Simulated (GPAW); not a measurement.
# A 7-layer slab of Nb(110): simulated STM images

What would a tunnelling microscope show on a 7-layer slab of Nb(110)?

Method: GPAW, PAW setups; slab in vacuum, relaxation, in the first sound run; inputs show where later runs differ, in GPAW 26.7.0.

### Step 1. Starting point

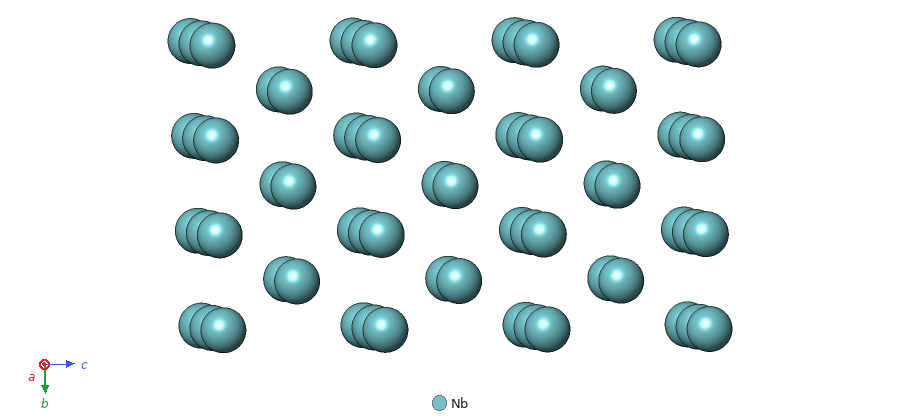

The starting structure, seen from the side, with the c axis across the page (niobium teal). 2×3×1 cells are drawn. Some periodic images of atoms are drawn too.

The cell holds 7 atoms: 7 Nb. Its edges and angles: a = 2.858 Å, b = 2.858 Å, c = 28.001 Å, α = 90.0°, β = 90.0°, γ = 70.5°. Vacuum lies along c.

### Step 2. Relaxing the atoms

The atoms are relaxed first, since the surface dipole, and with it the work function, follows the positions of the outer layers. The lowest 3 atoms are held at bulk positions and keep their forces.

File run.py:

```python
import json
import numpy as np
from ase import Atoms
from ase.constraints import FixAtoms
from ase.optimize import BFGS
from gpaw import GPAW, PW

slab = Atoms(
    ['Nb', 'Nb', 'Nb', 'Nb', 'Nb', 'Nb', 'Nb'],
    positions=[
        [0.00000, 0.00000, 7.00000],
        [2.33345, 0.00000, 9.33345],
        [0.00000, 0.00000, 11.66690],
        [2.33345, 0.00000, 14.00036],
        [0.00000, 0.00000, 16.33381],
        [2.33345, 0.00000, 18.66726],
        [0.00000, 0.00000, 21.00071]],
    cell=[[2.33345, -1.65, 0.0], [2.33345, 1.65, 0.0], [0.0, 0.0, 28.00071]],
    pbc=[True, True, False])

slab.calc = GPAW(mode=PW(400), xc='PBE', kpts={'size': (12, 12, 1), 'gamma': True},
                 occupations={'name': 'fermi-dirac', 'width': 0.1}, nbands='160%',
                 convergence={'density': 1e-05}, maxiter=200,
                 poissonsolver={'dipolelayer': 'xy'},
                 symmetry={'tolerance': 1e-3, 'extra_ids': [1, 1, 1, 0, 0, 0, 0]}, txt='slab.txt')
result = {}
slab.set_constraint(FixAtoms([0, 1, 2]))
path = []
opt = BFGS(slab, maxstep=0.2)
opt.attach(lambda: path.append((slab.get_potential_energy(), slab.positions.tolist(), slab.get_forces().tolist())))
result['relaxed'] = bool(opt.run(fmax=0.03, steps=40))
result['path'] = path
energy = slab.get_potential_energy()
fermi = slab.calc.get_fermi_level()
v = slab.calc.get_electrostatic_potential().mean((0, 1)) - fermi
n = slab.calc.get_pseudo_density().mean((0, 1))
L = slab.cell[2, 2]
z = np.arange(len(v)) * L / len(v)
low, high = slab.positions[:, 2].min(), slab.positions[:, 2].max()
below, above = np.interp([low - 4.8, high + 4.8], z, v)
slopes = [np.interp(x, z, np.gradient(v, z)) for x in (low - 4.8, high + 4.8)]
eps = np.array([[slab.calc.get_eigenvalues(k, s) for k in range(len(slab.calc.get_ibz_k_points()))]
                for s in range(slab.calc.get_number_of_spins())]) - fermi
top, bottom = eps[eps < 0].max(), eps[eps > 0].min()
dipole = slab.get_dipole_moment()[2]
print(f'energy {energy:.4f} eV, Fermi level {fermi:.4f} eV, dipole {dipole:.5f} e A')
print(f'potential 4.8 A off the faces, from the Fermi level: lower {below:.4f} eV, upper {above:.4f} eV')
print(f'slope of the potential there: lower {slopes[0]:.5f}, upper {slopes[1]:.5f} eV/A')
print(f'nearest levels on the mesh: {top:.4f} and {bottom:.4f} eV')
print('magnetic moment', round(slab.get_magnetic_moment(), 3))
result.update(energy=energy, fermi=fermi, dipole=dipole, below=below, above=above, slopes=slopes, edges=[top, bottom],
              z=z.tolist(), v=v.tolist(), n=n.tolist(), positions=slab.positions.tolist(),
              forces=slab.get_forces(apply_constraint=False).tolist(), moments=slab.get_magnetic_moments().tolist())
json.dump(result, open('result.json', 'w'))
```

Launch:

```console
OMP_NUM_THREADS=1 OPENBLAS_NUM_THREADS=1 python run.py
```

Output:

```text
Step          Energy          fmax
BFGS:    0      -70.530992        0.385488
BFGS:    1      -70.534646        0.335000
BFGS:    2      -70.546670        0.096424
BFGS:    3      -70.546957        0.078585
BFGS:    4      -70.547163        0.061393
BFGS:    5      -70.547671        0.044828
BFGS:    6      -70.547787        0.030336
BFGS:    7      -70.547820        0.026409
energy -70.3911 eV, Fermi level 4.9156 eV, dipole 0.00142 e A
potential 4.8 A off the faces, from the Fermi level: lower 4.5424 eV, upper 4.4988 eV
slope of the potential there: lower -0.00253, upper 0.00250 eV/A
nearest levels on the mesh: -0.0033 and 0.0019 eV
magnetic moment 0.0
```

Wall time 54 min (1 thread of Arm Neoverse V1, shared host); peak memory 0.42 GiB.

Step by step:

| step | energy less that of the first step (eV) | largest force (eV/Å) |
| --- | --- | --- |
| 1 | 0.0000 | 0.3855 |
| 2 | -0.0037 | 0.3350 |
| 3 | -0.0157 | 0.0964 |
| 4 | -0.0160 | 0.0786 |
| 5 | -0.0162 | 0.0614 |
| 6 | -0.0167 | 0.0448 |
| 7 | -0.0169 | 0.0303 |
| 8 | -0.0169 | 0.0264 |

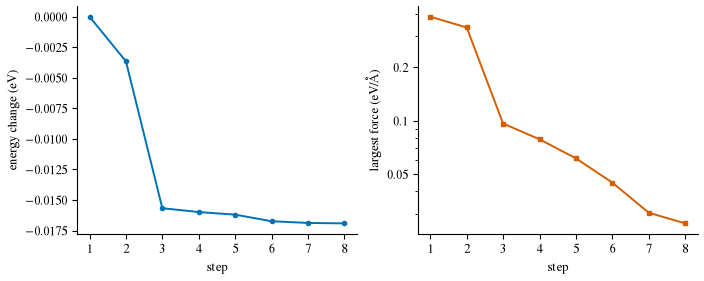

Energy and largest force along the relaxation.

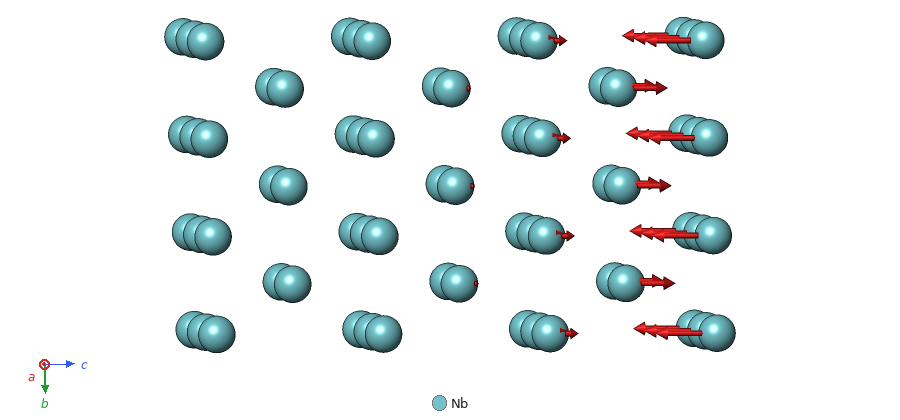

Displacements in the relaxation, exaggerated; the longest in the cell stands for 0.05 Å. 2×3×1 cells are drawn. Some periodic images of atoms are drawn too.

The atoms that moved most (Å):

| atom | dx | dy | dz | length |
| --- | --- | --- | --- | --- |
| Nb7 | 0.000 | 0.000 | -0.051 | 0.051 |
| Nb6 | 0.000 | 0.000 | 0.038 | 0.038 |
| Nb5 | 0.000 | 0.000 | 0.015 | 0.015 |

The relaxed structure:

```xyz
7
Lattice="2.3335 -1.6500 0.0000 2.3335 1.6500 0.0000 0.0000 0.0000 28.0007" Properties=species:S:1:pos:R:3
Nb    0.0000    0.0000    7.0000
Nb    2.3335    0.0000    9.3334
Nb    0.0000    0.0000   11.6669
Nb    2.3335    0.0000   14.0052
Nb    0.0000    0.0000   16.3485
Nb    2.3335    0.0000   18.7048
Nb    0.0000    0.0000   20.9501
```

This step gave:

```yaml
dipole_along_the_normal: 0.001420 e·Å
levels_nearest_the_fermi_level_on_the_mesh: -0.003292, 0.001944 eV from the Fermi level
upper_work_function: 4.499 eV
lower_work_function: 4.542 eV
```

The electrostatic potential energy of an electron (without an applied field's), less the Fermi level, planar mean oscillates, so the rows of the table below give means over windows of 2.28 Å about each position, cut where the curve ends. Its maxima inside the range that stand out by 2 % of the span (Å: eV): 8.2: -1.10, 10.5: -1.16, 12.9: -1.13, 15.1: -1.10, 17.5: -0.979, 19.8: -1.83. Its minima: 6.9: -25.0, 9.3: -25.0, 11.7: -24.8, 14.0: -25.0, 16.4: -24.9, 18.7: -24.9, 20.9: -25.2.

Electrostatic potential energy of an electron (without an applied field's), less the Fermi level, planar mean against z; means over each step:

| z (Å) | electrostatic potential energy of an electron (without an applied field's), less the Fermi level, planar mean (eV) |
| --- | --- |
| 1.14 | 4.54 |
| 3.42 | 4.49 |
| 5.70 | -2.46 |
| 7.98 | -11.2 |
| 10.26 | -11.2 |
| 12.54 | -11.2 |
| 14.82 | -11.2 |
| 17.10 | -11.1 |
| 19.38 | -12.0 |
| 21.66 | -9.24 |
| 23.94 | 4.31 |
| 26.22 | 4.50 |

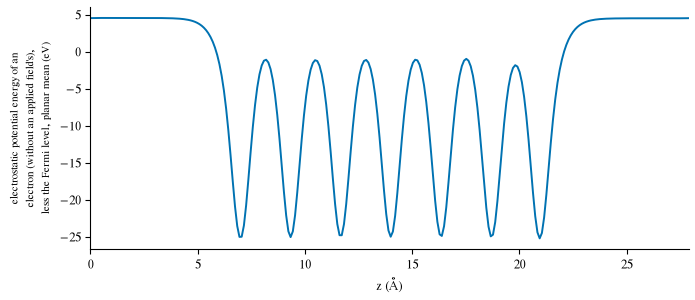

Electrostatic potential energy of an electron (without an applied field's), less the Fermi level, planar mean against z.

The pseudo valence density, planar mean oscillates, so the rows of the table below give means over windows of 2.28 Å about each position, cut where the curve ends. Its maxima inside the range that stand out by 2 % of the span (Å: e/Å³): 7.1: 1.55, 9.3: 1.56, 11.6: 1.55, 14.1: 1.50, 16.4: 1.56, 18.7: 1.55, 20.9: 1.57. Its minima: 8.1: 0.266, 10.6: 0.262, 12.9: 0.256, 15.1: 0.256, 17.6: 0.258, 19.9: 0.294.

The pseudo valence density, planar mean by z; means over each step:

| z (Å) | pseudo valence density, planar mean (e/Å³) |
| --- | --- |
| 1.14 | 7.4e-6 |
| 3.42 | 0.00144 |
| 5.70 | 0.265 |
| 7.98 | 0.711 |
| 10.26 | 0.712 |
| 12.54 | 0.712 |
| 14.82 | 0.713 |
| 17.10 | 0.713 |
| 19.38 | 0.753 |
| 21.66 | 0.598 |
| 23.94 | 0.00525 |
| 26.22 | 3.0e-5 |

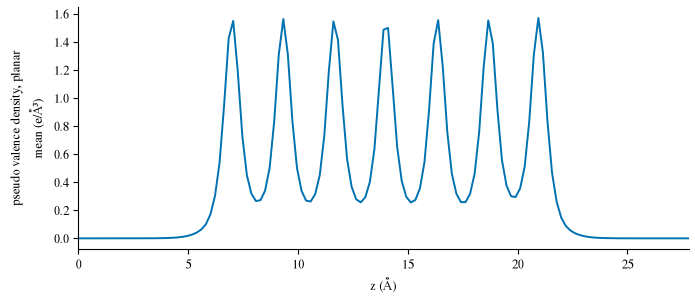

Pseudo valence density, planar mean, plotted against z.

The relaxation lowered the energy of the cell by 0.0169 eV (energies extrapolated to zero smearing; the optimiser's log prints free energies). The largest force left on a free atom is 0.026 eV/Å.

### Step 3. Plane waves, PBE

The work function is the vacuum plateau of the electrostatic potential less the Fermi level; a dipole layer lets the two faces have plateaus of their own.

This step: GPAW, PAW setups; slab in vacuum (GPAW 26.7.0).

Edit run.py of step 2 so:

```diff
@@ -3,4 +3,3 @@
 from ase import Atoms
-from ase.constraints import FixAtoms
-from ase.optimize import BFGS
+from ase.dft.stm import STM
 from gpaw import GPAW, PW
@@ -13,6 +12,6 @@
         [0.00000, 0.00000, 11.66690],
-        [2.33345, 0.00000, 14.00036],
-        [0.00000, 0.00000, 16.33381],
-        [2.33345, 0.00000, 18.66726],
-        [0.00000, 0.00000, 21.00071]],
+        [2.33345, 0.00000, 14.00523],
+        [0.00000, -0.00000, 16.34848],
+        [2.33345, 0.00000, 18.70484],
+        [0.00000, 0.00000, 20.95009]],
     cell=[[2.33345, -1.65, 0.0], [2.33345, 1.65, 0.0], [0.0, 0.0, 28.00071]],
@@ -24,10 +23,4 @@
                  poissonsolver={'dipolelayer': 'xy'},
-                 symmetry={'tolerance': 1e-3, 'extra_ids': [1, 1, 1, 0, 0, 0, 0]}, txt='slab.txt')
+                 symmetry={'tolerance': 1e-3}, txt='slab.txt')
 result = {}
-slab.set_constraint(FixAtoms([0, 1, 2]))
-path = []
-opt = BFGS(slab, maxstep=0.2)
-opt.attach(lambda: path.append((slab.get_potential_energy(), slab.positions.tolist(), slab.get_forces().tolist())))
-result['relaxed'] = bool(opt.run(fmax=0.03, steps=40))
-result['path'] = path
 energy = slab.get_potential_energy()
@@ -53,2 +46,16 @@
               forces=slab.get_forces(apply_constraint=False).tolist(), moments=slab.get_magnetic_moments().tolist())
+
+# Images need the states of the whole zone, up to time reversal
+slab.calc = slab.calc.fixed_density(symmetry={'point_group': False}, txt='states.txt', nbands='250%',
+                                    convergence={'bands': 'CBM+1.3'})
+stm = STM(slab)
+result['stm'] = []
+for bias in [-1.0, 1.0]:
+    height = high + 3.0
+    current = stm.get_averaged_current(bias, height)
+    x, y, h = stm.scan(bias, current)
+    i, f = divmod(height / L * stm.ldos.shape[2], 1)
+    I = abs((1 - f) * stm.ldos[:, :, int(i)] + f * stm.ldos[:, :, int(i) + 1])
+    print(f'bias {bias} V: mean current at 3.0 A {current:.4e}, corrugation {np.ptp(h):.4f} A')
+    result['stm'].append(dict(bias=bias, current=current, h=(h - high).tolist(), I=I.tolist()))
 json.dump(result, open('result.json', 'w'))
```

Output:

```text
energy -70.3911 eV, Fermi level 4.9157 eV, dipole 0.00186 e A
potential 4.8 A off the faces, from the Fermi level: lower 4.5424 eV, upper 4.4989 eV
slope of the potential there: lower -0.00261, upper 0.00255 eV/A
nearest levels on the mesh: -0.0032 and 0.0019 eV
magnetic moment 0.0
bias -1.0 V: mean current at 3.0 A 7.8917e-04, corrugation 0.0507 A
bias 1.0 V: mean current at 3.0 A 6.8224e-04, corrugation 0.0493 A
```

Run time: 21 min. Hardware: 1 thread; peak memory 1.1 GiB.

This step gave:

```yaml
dipole_along_the_normal: 0.001863 e·Å
levels_nearest_the_fermi_level_on_the_mesh: -0.003237, 0.001943 eV from the Fermi level
corrugation_minus_1: 0.05070 Å
corrugation_1: 0.04930 Å
```

The electrostatic potential energy of an electron (without an applied field's), less the Fermi level, planar mean oscillates, so the rows of the table below give means over windows of 2.28 Å about each position, cut where the curve ends. Its maxima inside the range that stand out by 2 % of the span (Å: eV): 8.2: -1.10, 10.5: -1.16, 12.9: -1.13, 15.1: -1.10, 17.5: -0.980, 19.8: -1.83. Its minima: 6.9: -25.0, 9.3: -25.0, 11.7: -24.8, 14.0: -25.0, 16.4: -24.9, 18.7: -24.9, 20.9: -25.2.

The electrostatic potential energy of an electron (without an applied field's), less the Fermi level, planar mean by z; means over each step:

(Unchanged from step 2.)

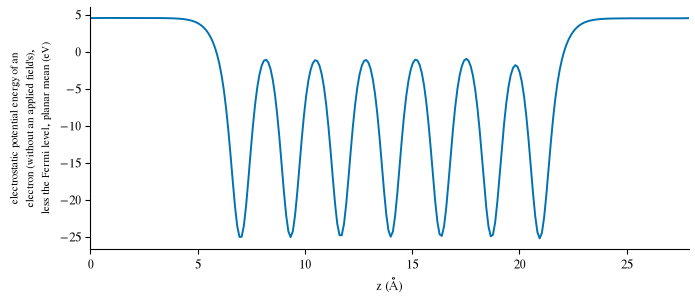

Electrostatic potential energy of an electron (without an applied field's), less the Fermi level, planar mean against z.

The pseudo valence density, planar mean oscillates, so the rows of the table below give means over windows of 2.28 Å about each position, cut where the curve ends. Its maxima inside the range that stand out by 2 % of the span (Å: e/Å³): 7.1: 1.55, 9.3: 1.56, 11.6: 1.55, 14.1: 1.50, 16.4: 1.56, 18.7: 1.55, 20.9: 1.57. Its minima: 8.1: 0.266, 10.6: 0.262, 12.9: 0.256, 15.1: 0.256, 17.6: 0.258, 19.9: 0.294.

Table of pseudo valence density, planar mean by z; means over each step:

(Unchanged from step 2.)

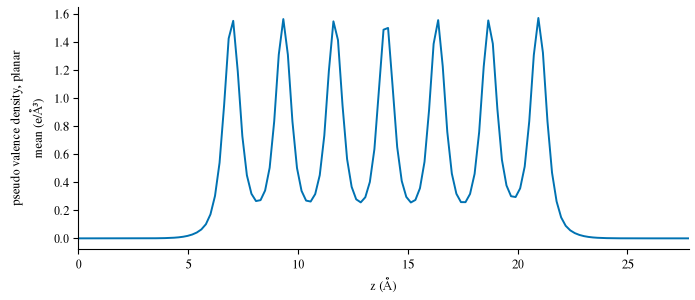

Pseudo valence density, planar mean, plotted against z.

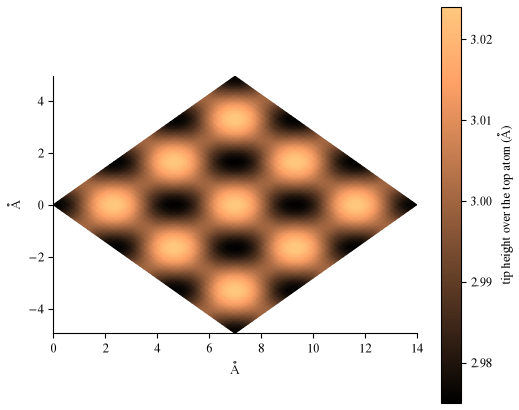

Tip height over the top atom over a1 and a2. Sample bias -1 V, constant current at the mean current 3.0 Å over the top atom. The cell is repeated, with its origin at the lower left corner.

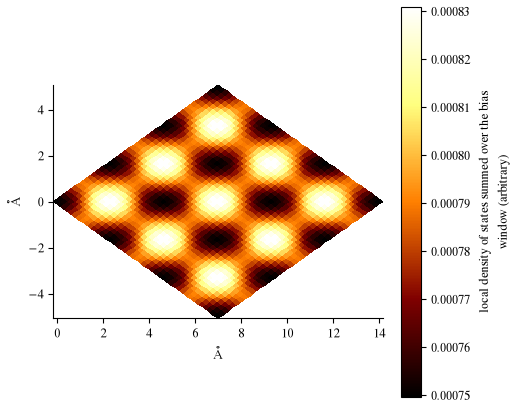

Local density of states summed over the bias window over a1 and a2. Sample bias -1 V, constant height 3.0 Å over the top atom. The cell is repeated, with its origin at the lower left corner.

[end of part 1 of 2]

[Logs are printed without paths, hosts, clocks, repeated set-up lines and the standing remarks that a program may print on its own settings, such as how far it seeks lower states.]

[Hosts, paths, dates, database ids (printed as entryN), source tags and the programs' standing remarks are cut or masked in the printed files.]
